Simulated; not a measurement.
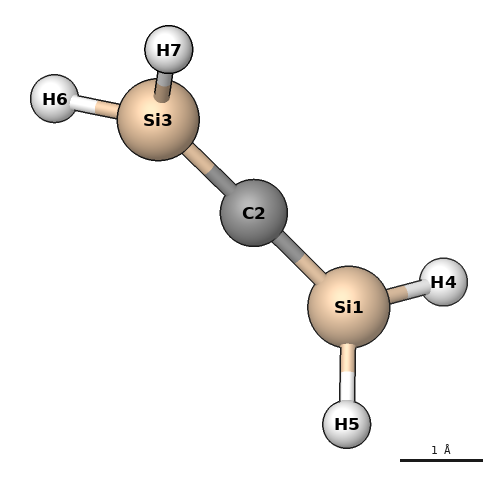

The view is orthographic, and the bar gives the scale. The computed structure is the end point of a PBE-D4/def2-SVP optimisation. No frequency run is at hand to confirm it as a minimum.

Reconstruct the coordinates (Å) as seen: x to the right, y up, z towards the viewer, origin at the mean of the atomic positions.

```xyz
7
CH4Si2
Si   1.16  -1.14  -0.47
C    0.00   0.01  -0.01
Si  -1.16   1.14   0.47
H    2.32  -0.84  -1.38
H    1.14  -2.57  -0.02
H   -2.43   1.40  -0.29
H   -1.03   2.00   1.70
```

Run time: the calculation behind this (7 atoms in its input) took 8 s of wall time on 2 threads of Arm Neoverse V1. The host was shared, and the program was a development build.
